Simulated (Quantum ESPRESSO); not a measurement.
# In₂S₂, 1 layer: electron bands

In₂S₂, 1 layer, with a = 3.916 Å in the plane. The plot shows bands taken from a PBE calculation by Quantum ESPRESSO. Dots are the computed points. Zero is the top of the valence band.

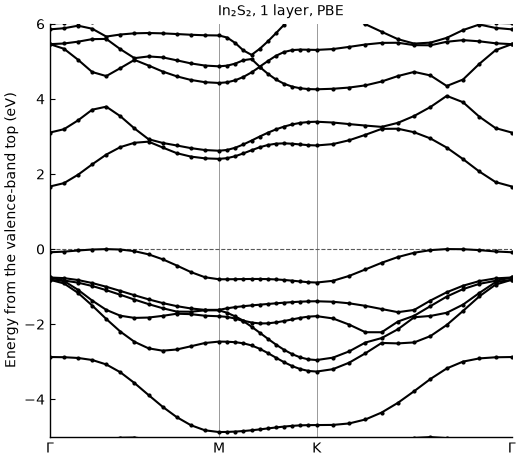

Along this path the valence-band top lies between Γ and K (about 33 % of the way from Γ) and the conduction-band bottom at Γ. That makes an indirect gap of 1.67 eV. Vertical transitions start at 1.75 eV, at Γ. Another maximum, between Γ and M (about 33 % of the way from Γ), lies only 1 meV lower. Gaps from PBE tend to fall short of measured ones, often by a third or more. Spin–orbit coupling is left out.

| point | highest filled (eV) | lowest empty (eV) | difference (eV) |
| --- | --- | --- | --- |
| Γ | −0.08 | 1.67 | 1.75 |
| M | −0.80 | 2.40 | 3.21 |
| K | −0.89 | 2.76 | 3.65 |

Wall times in the study that this comes from, which may hold more runs than are used here (Quantum ESPRESSO's pw.x, PBE, InS, 4 atoms, cutoff 40 Ry), all on 4 MPI ranks of Intel Xeon Platinum 8259CL at 2.50GHz (Skylake/Cascade Lake), shared host:

| run | k-mesh | wall time |
| --- | --- | --- |
| SCF | 12×12×1 | 34 s |
| bands at fixed density | – | 30 s |

Each time is that of one step. Some steps read the files of earlier runs, which need not all be listed here.

[This study's Quantum ESPRESSO runs used version 7.5.]
